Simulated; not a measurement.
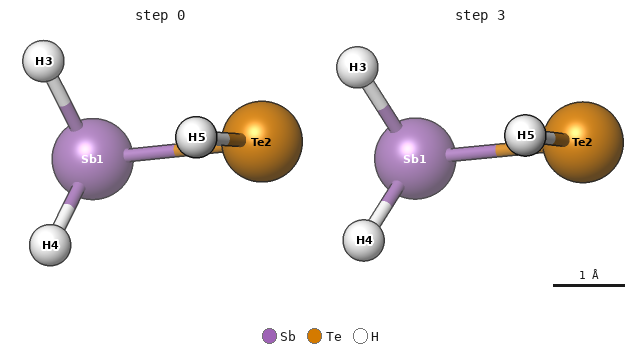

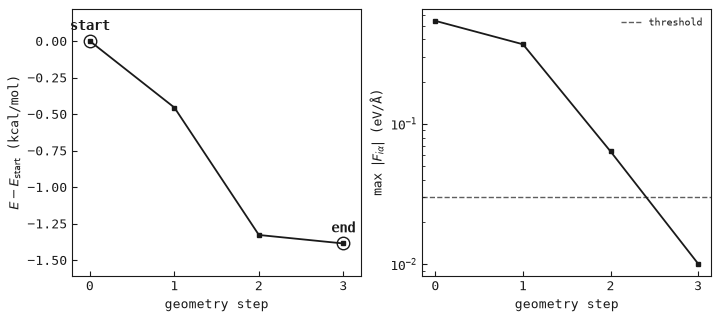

First and last geometry of a relaxation of SbH3Te (coarse preliminary run), with the history of the run. The picture is a ball-and-stick view, seen at a tilt.

The start comes from a force field.

The calculation used an electronic-structure code, RKS PBE-D4/def2-SVP.

Input
```yaml
crystal:
  periodic: [false, false, false]
  atoms:
    - {symbol: Sb, position_ang: [-0.759200, -1.038000, -0.529100]}
    - {symbol: Te, position_ang: [0.158800, 1.574100, -1.015400]}
    - {symbol: H, position_ang: [-1.248800, -0.581500, 1.108000]}
    - {symbol: H, position_ang: [0.865400, -1.550000, -0.074500]}
    - {symbol: H, position_ang: [1.033600, 1.521800, 0.469700]}
basis:
  gaussian: {orbitals: def2-SVP}
hamiltonian: {xc: pbe, dispersion: d4}
relax: {f_tol: 0.03, max_steps: 200}
```

Run as
```bash
dft run in.yaml --threads 2 --pin off --events-out ev --progress --plain --max-ram 4352MiB
```

Read the history and describe the run.

It converged. H5 moves most after the best rigid fit: 0.14 Å. Largest moves by element: H 0.14 Å, Te 0.04 Å, Sb 0.04 Å. Among the contacts that change: Te2–H5 1.724 → 1.683 Å, Sb1–H3 1.769 → 1.736 Å, Sb1–H4 1.763 → 1.736 Å. Among the angles between lasting bonds that change: H3–Sb1–H4 95.2° → 89.8°, Sb1–Te2–H5 89.3° → 93.9°, Te2–Sb1–H3 90.6° → 94.4°. Over 3 geometry steps the energy falls by 1.39 kcal/mol. The largest force component goes from 0.54 to 0.01 eV/Å.

Cost: the run behind this (5 atoms in its input) took 3.6 s on 2 threads of Arm Neoverse V2. The host was shared, so the time is rough. The program was a development build.
